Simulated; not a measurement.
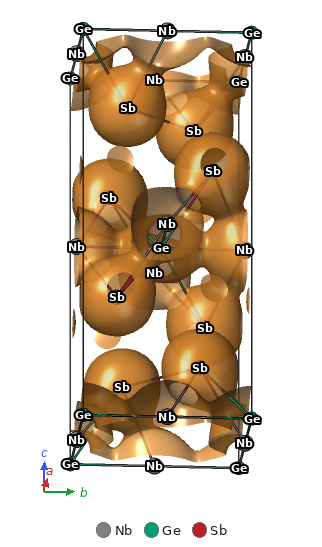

Figure. Nb$_{2}$GeSb$_{4}$. Isosurface of the valence electron density at 0.3 e/Å³ (orange), seen at an oblique angle. Sticks mark near contacts.

Space group I-42m; a cell that goes back to a database of computed crystals (as listed there, or changed since), not necessarily the ambient phase; started from the Li2WS4-121 prototype, which need not be the ambient phase.

All numbers below come from DFT, PBEsol, plane waves, PAW.

```
CELL_PARAMETERS angstrom
5.21378 0.00000 0.00000
0.00000 5.21378 0.00000
0.00000 0.00000 12.47103
ATOMIC_POSITIONS crystal
Nb 0.00000 0.50000 0.00000
Nb 0.50000 0.00000 0.50000
Nb 0.50000 0.00000 0.00000
Nb 0.00000 0.50000 0.50000
Ge 0.00000 0.00000 0.00000
Ge 0.50000 0.50000 0.50000
Sb 0.78566 0.21434 0.33415
Sb 0.28566 0.71434 0.83415
Sb 0.28566 0.28566 0.16585
Sb 0.78566 0.78566 0.66585
Sb 0.21434 0.78566 0.33415
Sb 0.71434 0.28566 0.83415
Sb 0.21434 0.21434 0.66585
Sb 0.71434 0.71434 0.16585
```

> What does this surface tell about the bonding?

At this value the density is joined into sheets; it holds about 85 % of the electrons treated as valence (semicore included). It bridges the sampled Nb–Ge (2.61 Å) and Nb–Sb (2.78 Å) contacts, where the density stays above the isovalue. It is pinched off along the sampled Ge–Sb (2.95 Å) and Sb–Sb (3.16 Å) contacts. On the grid the lowest density along these lines, outside the cores, is 0.39 e/Å³ (Nb–Ge, 2.61 Å), 0.39 e/Å³ (Nb–Sb, 2.78 Å), 0.26 e/Å³ (Ge–Sb, 2.95 Å) and 0.2 e/Å³ (Sb–Sb, 3.16 Å).

Timing: the PBEsol relaxation behind this (7 atoms in its input) took 2.1 min on 4 threads of Arm Neoverse V1, with a peak memory of 0.72 GiB. Command: `dft run input.yaml --threads 4 --pin off --max-ram 4608MiB --backend cpu --events-out ev --progress --plain --runs-dir out`. The host was shared, so the time is rough. The program was a development build.
